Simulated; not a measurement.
# Geometry relaxation, with input and output: C$_{2}$H$_{3}$AlClF

System: C$_{2}$H$_{3}$AlClF, SMILES C=[C](Cl)[AlH][F].
Method: RKS PBE-D4/def2-TZVP.

Figures and captions count atoms from 1; the log counts them from 0 in places.

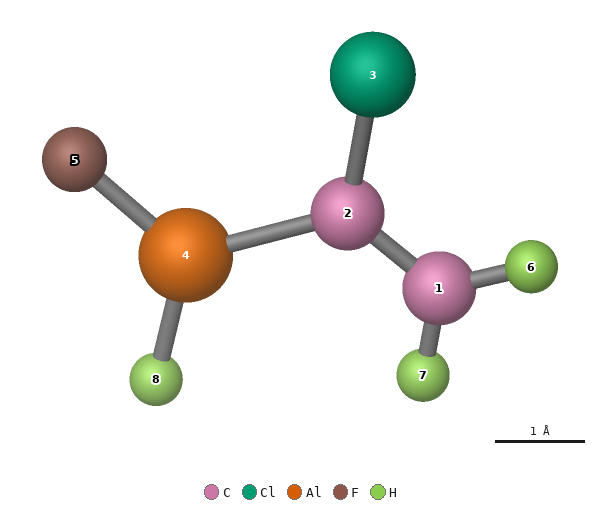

The structure as given in the input (ball-and-stick view, seen at a tilt; atoms are numbered from 1 in the order of the input). Sticks mark near contacts. Bond lengths as drawn: Al–C 1.96 Å, Al–F 1.68 Å, Al–H 1.59 Å, C–C 1.35 Å, C–Cl 1.76 Å and C–H 1.10 Å.

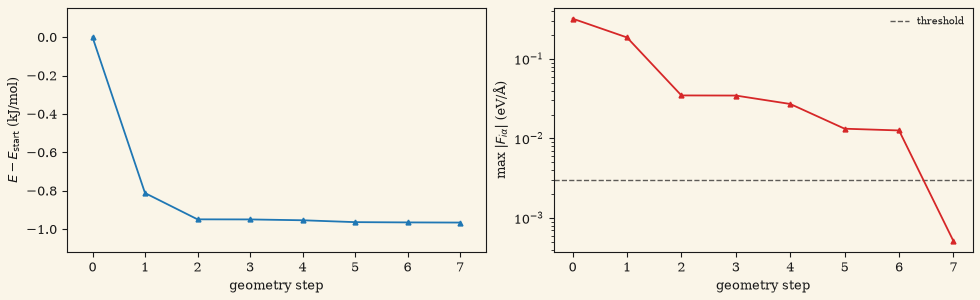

Progress of the relaxation, step by step (the first geometry is step 0 here and step 1 in the log).

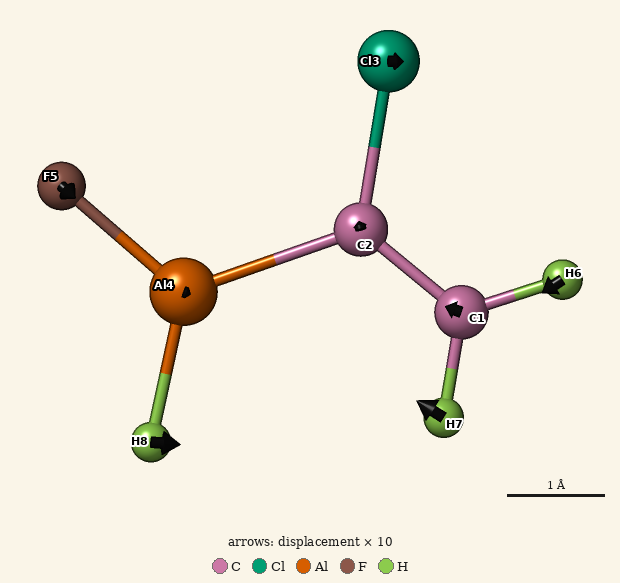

The starting structure with the displacements as black arrows, magnified 10 times (ball-and-stick view, seen on its broad side). The two geometries are laid on each other by the best rigid fit. After 7 geometry steps the energy has fallen by 0.97 kJ/mol. Largest force component: 0.32 eV/Å at the start, 0.00051 eV/Å at the end. H7 moves most after the best rigid fit: 0.034 Å. Largest moves by element: H 0.034 Å, F 0.023 Å, C 0.018 Å, Cl 0.017 Å, Al 0.008 Å. Among the contacts that change: Al4–F5 1.676 → 1.663 Å, C1–H6 1.104 → 1.094 Å, C1–C2 1.352 → 1.342 Å, C2–Cl3 1.761 → 1.755 Å. (Atoms are counted from 1 in the order of the input.)

These pictures come from the run below.

The input:
```yaml
crystal:
  periodic: [false, false, false]
  atoms:
    - { symbol: C, position_ang: [-1.269809, -0.073717, 0.666114] }
    - { symbol: C, position_ang: [-0.082994, 0.485636, 0.341706] }
    - { symbol: Cl, position_ang: [0.368952, 2.042557, 1.028785] }
    - { symbol: Al, position_ang: [1.163314, -0.394194, -0.881706] }
    - { symbol: F, position_ang: [2.633587, 0.32315, -1.246996] }
    - { symbol: H, position_ang: [-1.989322, 0.401591, 1.355186] }
    - { symbol: H, position_ang: [-1.549457, -1.049374, 0.232621] }
    - { symbol: H, position_ang: [0.817828, -1.792749, -1.55141] }
basis:
  gaussian: { orbitals: def2-TZVP }
hamiltonian:
  xc: pbe
  dispersion: d4
output:
  forces: true
relax:
  f_tol: 0.003
  max_steps: 120
```

Launch command:
```bash
dft run input.yaml --threads 1 --pin off --max-ram 2560MiB --backend cpu --events-out ev --progress --plain --runs-dir out
```

The program's output:
```
The last accepted step is kept in [file] (removed where the run ends without a failure and the disk answers)
Engine: dft, x86_64-unknown-linux-gnu
Functional definition: PBE
  parameter kappa = 0.804
  parameter beta = 0.06672455060314922
  exchange = pbe_x(kappa = kappa, mu = beta*pi^2/3)
  correlation = pbe_c(beta = beta)
1163 factors; their error is unknown
mean field evaluation 1: about -23934.4788 eV, gradient 8.1e1 eV
mean field evaluation 2: about -23879.4595 eV, gradient 1.6e2 eV
mean field evaluation 4: about -23948.5015 eV, gradient 1.5e1 eV
mean field evaluation 8: about -23949.0562 eV, gradient 2.1e-1 eV
mean field evaluation 16: about -23949.0349 eV, gradient 4.3e-3 eV
mean field -23949.03490925 eV, -880.1107996761 hartree, gradient 2.1e-5 eV, S^2 0.000000; 0 other end points of the search recorded, 0 dependent functions left out
the calculation of the forces begins
reference -23949.03495321 eV, -880.1108012915 hartree; 27, 27 occupied and 158, 158 virtual orbitals, 1163 factors
relax step   1: F+E_penalty+E_count = -23949.21547764 eV  Δ(F+E_penalty+E_count) = +0.000e0 eV  max|allowed force component| = 3.206e-1 eV/Å  Δτ_max = 0.0000 Å  (32 SCF iters, accepted)
these checks for a lower state are left out or cut short: starts, cluster_reference, orbital_swaps, neighbouring_geometries, increment
1163 factors; their error is unknown
mean field -23949.04286196 eV, -880.1110919327 hartree, gradient 1.2e-5 eV, S^2 0.000000; 0 other end points of the search recorded, 0 dependent functions left out
the calculation of the forces begins
reference -23949.04290589 eV, -880.1110935471 hartree; 27, 27 occupied and 158, 158 virtual orbitals, 1163 factors
relax step   2: F+E_penalty+E_count = -23949.22389138 eV  Δ(F+E_penalty+E_count) = -8.414e-3 eV  max|allowed force component| = 1.860e-1 eV/Å  Δτ_max = 0.0148 Å  (36 SCF iters, accepted)
these checks for a lower state are left out or cut short: starts, cluster_reference, orbital_swaps, neighbouring_geometries, increment
1163 factors; their error is unknown
mean field evaluation 32: about -23949.0440 eV, gradient 1.1e-4 eV
mean field -23949.04403057 eV, -880.1111348784 hartree, gradient 1.2e-5 eV, S^2 0.000000; 0 other end points of the search recorded, 0 dependent functions left out
the calculation of the forces begins
reference -23949.04407450 eV, -880.1111364926 hartree; 27, 27 occupied and 158, 158 virtual orbitals, 1163 factors
relax step   3: F+E_penalty+E_count = -23949.22530997 eV  Δ(F+E_penalty+E_count) = -1.419e-3 eV  max|allowed force component| = 3.473e-2 eV/Å  Δτ_max = 0.0096 Å  (35 SCF iters, accepted)
these checks for a lower state are left out or cut short: starts, cluster_reference, orbital_swaps, neighbouring_geometries, increment
1163 factors; their error is unknown
mean field -23949.04403279 eV, -880.1111349599 hartree, gradient 1.2e-5 eV, S^2 0.000000; 0 other end points of the search recorded, 0 dependent functions left out
the calculation of the forces begins
reference -23949.04407671 eV, -880.1111365741 hartree; 27, 27 occupied and 158, 158 virtual orbitals, 1163 factors
relax step   4: F+E_penalty+E_count = -23949.22531516 eV  Δ(F+E_penalty+E_count) = -5.183e-6 eV  max|allowed force component| = 3.461e-2 eV/Å  Δτ_max = 0.0005 Å  (37 SCF iters, accepted)
these checks for a lower state are left out or cut short: starts, cluster_reference, orbital_swaps, neighbouring_geometries, increment
1163 factors; their error is unknown
mean field -23949.04406885 eV, -880.1111362850 hartree, gradient 1.2e-5 eV, S^2 0.000000; 0 other end points of the search recorded, 0 dependent functions left out
the calculation of the forces begins
reference -23949.04411277 eV, -880.1111378992 hartree; 27, 27 occupied and 158, 158 virtual orbitals, 1163 factors
relax step   5: F+E_penalty+E_count = -23949.22536019 eV  Δ(F+E_penalty+E_count) = -4.503e-5 eV  max|allowed force component| = 2.713e-2 eV/Å  Δτ_max = 0.0066 Å  (34 SCF iters, accepted)
these checks for a lower state are left out or cut short: starts, cluster_reference, orbital_swaps, neighbouring_geometries, increment
1163 factors; their error is unknown
mean field -23949.04418904 eV, -880.1111407022 hartree, gradient 1.2e-5 eV, S^2 0.000000; 0 other end points of the search recorded, 0 dependent functions left out
the calculation of the forces begins
reference -23949.04423296 eV, -880.1111423161 hartree; 27, 27 occupied and 158, 158 virtual orbitals, 1163 factors
relax step   6: F+E_penalty+E_count = -23949.22546095 eV  Δ(F+E_penalty+E_count) = -1.008e-4 eV  max|allowed force component| = 1.326e-2 eV/Å  Δτ_max = 0.0094 Å  (35 SCF iters, accepted)
these checks for a lower state are left out or cut short: starts, cluster_reference, orbital_swaps, neighbouring_geometries, increment
1163 factors; their error is unknown
mean field -23949.04423181 eV, -880.1111422737 hartree, gradient 1.2e-5 eV, S^2 0.000000; 0 other end points of the search recorded, 0 dependent functions left out
the calculation of the forces begins
reference -23949.04427572 eV, -880.1111438873 hartree; 27, 27 occupied and 158, 158 virtual orbitals, 1163 factors
relax step   7: F+E_penalty+E_count = -23949.22547593 eV  Δ(F+E_penalty+E_count) = -1.498e-5 eV  max|allowed force component| = 1.261e-2 eV/Å  Δτ_max = 0.0051 Å  (34 SCF iters, accepted)
these checks for a lower state are left out or cut short: starts, cluster_reference, orbital_swaps, neighbouring_geometries, increment
1163 factors; their error is unknown
mean field evaluation 64: about -23949.0660 eV, gradient 3.3e-1 eV
mean field -23949.04422286 eV, -880.1111419449 hartree, gradient 1.2e-5 eV, S^2 0.000000; 0 other end points of the search recorded, 0 dependent functions left out
the calculation of the forces begins
reference -23949.04426677 eV, -880.1111435586 hartree; 27, 27 occupied and 158, 158 virtual orbitals, 1163 factors
relax step   8: F+E_penalty+E_count = -23949.22548375 eV  Δ(F+E_penalty+E_count) = -7.824e-6 eV  max|allowed force component| = 5.126e-4 eV/Å  Δτ_max = 0.0020 Å  (36 SCF iters, accepted)
1163 factors; their error is unknown
mean field evaluation 96: about -23949.0442 eV, gradient 7.9e-5 eV
mean field -23949.04422286 eV, -880.1111419449 hartree, gradient 1.2e-5 eV, S^2 0.000000; 1 other end points of the search recorded, 0 dependent functions left out
the calculation of the forces begins
reference -23949.04426677 eV, -880.1111435586 hartree; 27, 27 occupied and 158, 158 virtual orbitals, 1163 factors
Total energy: -23949.22552766 eV, -880.1178047733 hartree
Atom 0 at    -1.254114    -0.070613     0.656997 Å, force    -0.000513     0.000111     0.000314 eV/Å
Atom 1 at    -0.076517     0.492097     0.344413 Å, force     0.000190    -0.000498    -0.000318 eV/Å
Atom 2 at     0.358962     2.041755     1.042610 Å, force     0.000389     0.000482     0.000228 eV/Å
Atom 3 at     1.156065    -0.395413    -0.877859 Å, force     0.000258     0.000497     0.000216 eV/Å
Atom 4 at     2.611580     0.318800    -1.248744 Å, force    -0.000352     0.000020    -0.000040 eV/Å
Atom 5 at    -1.978579     0.386593     1.336725 Å, force     0.000313    -0.000056    -0.000299 eV/Å
Atom 6 at    -1.521092    -1.036840     0.219070 Å, force    -0.000255    -0.000337    -0.000167 eV/Å
Atom 7 at     0.795794    -1.793479    -1.528911 Å, force    -0.000030    -0.000219     0.000066 eV/Å
Dipole moment:    -0.388304    -0.307143     0.028613 e Å
```

Trajectory as extended XYZ (Å, eV, eV/Å), 8 frames, from step=1 to step=8:
```
8
Properties=species:S:1:pos:R:3:forces:R:3 step=1 energy=-23949.21548
C    -1.2698   -0.0737    0.6661    0.1818   0.1294  -0.0225
C    -0.0830    0.4856    0.3417   -0.3206  -0.1602   0.0826
Cl    0.3690    2.0426    1.0288   -0.0666  -0.1149  -0.0304
Al    1.1633   -0.3942   -0.8817    0.2113   0.0835  -0.0673
F     2.6336    0.3231   -1.2470   -0.3096  -0.1265   0.0917
H    -1.9893    0.4016    1.3552    0.2045  -0.1606  -0.2129
H    -1.5495   -1.0494    0.2326    0.0934   0.2916   0.1244
H     0.8178   -1.7927   -1.5514    0.0059   0.0577   0.0344
8
Properties=species:S:1:pos:R:3:forces:R:3 step=2 energy=-23949.22389
C    -1.2618   -0.0716    0.6629    0.0322   0.0342  -0.0023
C    -0.0817    0.4850    0.3410   -0.0567  -0.0086   0.0307
Cl    0.3625    2.0394    1.0327   -0.0209  -0.0543  -0.0225
Al    1.1576   -0.3978   -0.8811    0.1624   0.0828  -0.0377
F     2.6210    0.3241   -1.2414   -0.1860  -0.0850   0.0488
H    -1.9796    0.3982    1.3457    0.0535  -0.0571  -0.0611
H    -1.5373   -1.0411    0.2312    0.0202   0.0782   0.0344
H     0.8114   -1.7934   -1.5465   -0.0049   0.0098   0.0097
8
Properties=species:S:1:pos:R:3:forces:R:3 step=3 energy=-23949.22531
C    -1.2581   -0.0703    0.6595    0.0079  -0.0067   0.0111
C    -0.0792    0.4861    0.3421    0.0111   0.0347  -0.0013
Cl    0.3606    2.0394    1.0337   -0.0003  -0.0197  -0.0018
Al    1.1569   -0.3980   -0.8789    0.0295   0.0186  -0.0127
F     2.6126    0.3232   -1.2408   -0.0259  -0.0149   0.0069
H    -1.9751    0.3919    1.3431   -0.0165   0.0036  -0.0025
H    -1.5315   -1.0360    0.2254   -0.0018  -0.0108  -0.0019
H     0.8059   -1.7933   -1.5399   -0.0040  -0.0049   0.0022
8
Properties=species:S:1:pos:R:3:forces:R:3 step=4 energy=-23949.22531
C    -1.2580   -0.0703    0.6594    0.0088  -0.0068   0.0103
C    -0.0792    0.4861    0.3421    0.0115   0.0346  -0.0014
Cl    0.3607    2.0394    1.0338   -0.0004  -0.0196  -0.0018
Al    1.1570   -0.3980   -0.8789    0.0275   0.0188  -0.0114
F     2.6126    0.3233   -1.2407   -0.0255  -0.0154   0.0063
H    -1.9752    0.3918    1.3431   -0.0161   0.0034  -0.0027
H    -1.5312   -1.0360    0.2252   -0.0027  -0.0110  -0.0015
H     0.8055   -1.7934   -1.5397   -0.0031  -0.0041   0.0022
8
Properties=species:S:1:pos:R:3:forces:R:3 step=5 energy=-23949.22536
C    -1.2569   -0.0710    0.6603    0.0028  -0.0057   0.0061
C    -0.0796    0.4876    0.3407    0.0061   0.0271  -0.0009
Cl    0.3590    2.0411    1.0317    0.0003  -0.0112  -0.0016
Al    1.1557   -0.3962   -0.8812    0.0243   0.0055   0.0012
F     2.6152    0.3198   -1.2359   -0.0183  -0.0086   0.0000
H    -1.9751    0.3908    1.3432   -0.0096   0.0002  -0.0007
H    -1.5287   -1.0380    0.2277   -0.0017  -0.0062  -0.0029
H     0.8024   -1.7912   -1.5422   -0.0038  -0.0011  -0.0012
8
Properties=species:S:1:pos:R:3:forces:R:3 step=6 energy=-23949.22546
C    -1.2550   -0.0710    0.6584    0.0027   0.0056   0.0017
C    -0.0782    0.4918    0.3433    0.0133  -0.0073  -0.0102
Cl    0.3598    2.0424    1.0380   -0.0060  -0.0009   0.0029
Al    1.1556   -0.3956   -0.8784   -0.0020  -0.0004   0.0003
F     2.6128    0.3182   -1.2434    0.0001   0.0002  -0.0007
H    -1.9780    0.3871    1.3388   -0.0056  -0.0006   0.0023
H    -1.5221   -1.0378    0.2219   -0.0014   0.0006   0.0006
H     0.7971   -1.7921   -1.5344   -0.0010   0.0028   0.0031
8
Properties=species:S:1:pos:R:3:forces:R:3 step=7 energy=-23949.22548
C    -1.2538   -0.0706    0.6572    0.0089  -0.0017  -0.0059
C    -0.0764    0.4925    0.3440   -0.0126   0.0036   0.0095
Cl    0.3575    2.0427    1.0425    0.0034  -0.0021  -0.0029
Al    1.1560   -0.3953   -0.8780    0.0036  -0.0009  -0.0024
F     2.6126    0.3173   -1.2481   -0.0025   0.0000   0.0009
H    -1.9785    0.3860    1.3370    0.0008   0.0029   0.0010
H    -1.5203   -1.0369    0.2195   -0.0013  -0.0030  -0.0013
H     0.7949   -1.7929   -1.5299   -0.0002   0.0012   0.0012
8
Properties=species:S:1:pos:R:3:forces:R:3 step=8 energy=-23949.22548
C    -1.2541   -0.0706    0.6570   -0.0005   0.0001   0.0003
C    -0.0765    0.4921    0.3444    0.0002  -0.0005  -0.0003
Cl    0.3590    2.0418    1.0426    0.0004   0.0005   0.0002
Al    1.1561   -0.3954   -0.8779    0.0003   0.0005   0.0002
F     2.6116    0.3188   -1.2487   -0.0004   0.0000   0.0000
H    -1.9786    0.3866    1.3367    0.0003  -0.0001  -0.0003
H    -1.5211   -1.0368    0.2191   -0.0003  -0.0003  -0.0002
H     0.7958   -1.7935   -1.5289    0.0000  -0.0002   0.0001
```

Key numbers:

- outcome: converged
- total energy: −23949.2255 eV
- mean-field energy: −23949.0443 eV
- largest force (length of the vector) at the end: 0.001 eV/Å
- hardware: 1 thread of Intel Xeon @ 2.50GHz (Skylake/Cascade Lake), 64 GiB of memory available, shared host
- wall time: 61 s
- peak memory: 0.39 GiB
